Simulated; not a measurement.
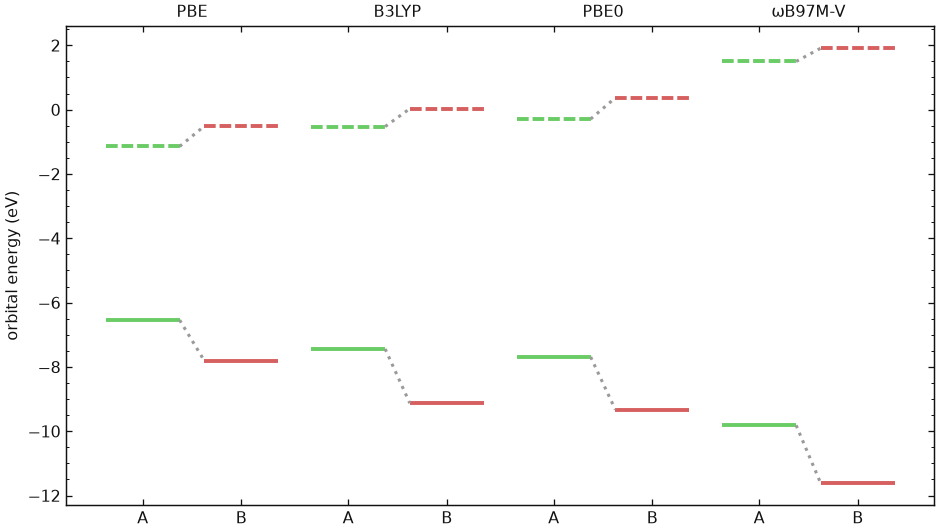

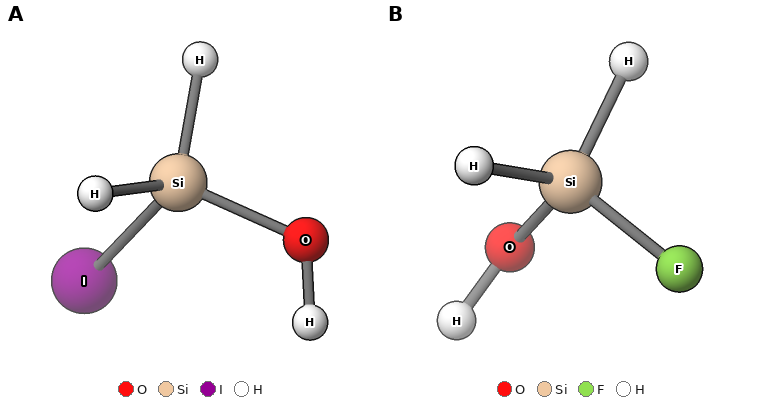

One change: A, SiH₃OI (SMILES O[SiH2]I), becomes B, SiH₃OF (SMILES O[SiH2]F). I on Si is replaced by F. HOMO (solid) and LUMO (dashed) computed in def2-TZVPP at PBE0-D4/def2-TZVP geometries, both minima by their frequencies, gas phase. Empty levels above zero depend strongly on the basis.

What does the change do to HOMO and LUMO?

Answer. PBE: the HOMO falls by 1.26 eV, the LUMO rises by 0.63 eV, and the separation goes from 5.40 to 7.30 eV. B3LYP: the HOMO falls by 1.69 eV, the LUMO rises by 0.56 eV, and the separation goes from 6.92 to 9.16 eV. PBE0: the HOMO falls by 1.63 eV, the LUMO rises by 0.66 eV, and the separation goes from 7.40 to 9.69 eV. ωB97M-V: the HOMO falls by 1.81 eV, the LUMO rises by 0.41 eV, and the separation goes from 11.32 to 13.54 eV.

Do the functionals agree on the effect?

Answer. They agree on the direction for both levels; the HOMO shift lies between −1.81 and −1.26 eV and the LUMO shift between 0.41 and 0.66 eV, while the separations themselves differ by up to 6.2 eV between functionals.

Known limits of this run: core potentials past krypton; spin-orbit coupling is left out, and with I it can shift these values.
